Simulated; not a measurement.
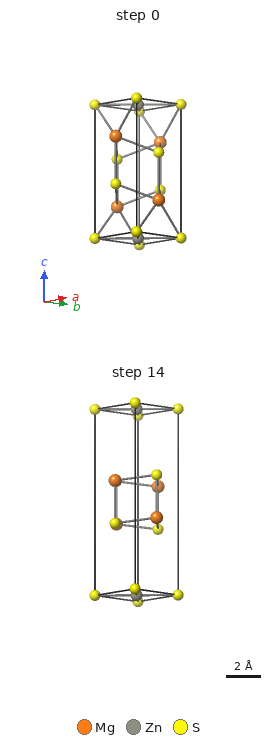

The structure of a crystal of Mg₂ZnS₃ (a generated structure, set up in P-4m2) (coarse preliminary run) before (top) and after (bottom) a relaxation, at one scale.

The picture is a ball-and-stick view of the cell of the calculation, seen from a free direction.

The calculation used DFT PBE, scalar-relativistic, plane waves, PAW.

Input file:
```yaml
crystal:
  lattice:
    - [3.63752568, 0.0, 0.0]
    - [0.0, 3.63752568, 0.0]
    - [0.0, 0.0, 8.08043502]
  atoms:
    - { symbol: Mg, position: [0.5, 0.0, 0.7398749] }
    - { symbol: Mg, position: [0.0, 0.5, 0.2601251] }
    - { symbol: Zn, position: [0.5, 0.5, 0.0] }
    - { symbol: S, position: [0.5, 0.0, 0.38354135] }
    - { symbol: S, position: [0.0, 0.5, 0.61645865] }
    - { symbol: S, position: [0.0, 0.0, 0.0] }
basis:
  ecutwfc: 420
kpoints:
  mp_grid: { grid: [6, 6, 2] }
hamiltonian:
  xc: pbe
scf:
  occupations: { method: gaussian, width: 0.1 }
  lower_state_search: "off"
output:
  forces: true
  stress: true
  eigenvalues: true
relax:
  adjacent_minimum: "off"
  f_tol: 0.04
  max_steps: 70
  cell: { stress_tol: 0.4 }
```

Launched with:
```bash
dft run input.yaml --threads 1 --pin off --max-ram 2560MiB --backend cpu --events-out ev --progress --plain --runs-dir out
```

What changed between the two?

The largest moves relative to the cell, 1.57 Å, are those of Mg1 and Mg2. Mg2 goes along +c. Largest moves by element: Mg 1.57 Å, S 0.15 Å. Zn stays in place. The drawn cell changes as follows: a = b 3.638 → 3.516 Å (−3.3 %), c 8.080 → 11.252 Å (+39.2 %); the volume changes by +30.1 %. Some distances before and after: Mg1–S6 2.780 → 4.830 Å, Mg1–S4 2.879 → 2.587 Å, Mg1–S5 2.759 → 2.508 Å, Zn3–S6 2.572 → 2.486 Å. Near contacts open: Mg1–S6 (2.78 → 4.83 Å), Mg2–S6 (2.78 → 4.83 Å). Bond angles that change, for instance: S4–Mg1–S5 68.8° → 97.6°, Mg1–S5–Mg2 111.2° → 82.4°, S5–Mg1–S5 137.6° → 164.8°. The space group stays P-4m2 (No. 115). After 12 accepted moves (14 points after the start) the energy has fallen by 2.669 eV per cell of the calculation. The largest force component goes from 2.1 to 0.0028 eV/Å. Pressure: −1.32 GPa at the start and 0.03 GPa at the end. At 2 points the geometry stayed and the basis and grid were re-selected for the new cell (energy shift of 47.5 meV per cell of the calculation at most each time). The run took 53 s on 1 thread of Intel(R) Xeon(R) 6975P-C (Granite Rapids), with other jobs on the host, peak memory 0.43 GiB.

Limits of the set-up: the k-point mesh may be coarse for a cell with partly filled bands.
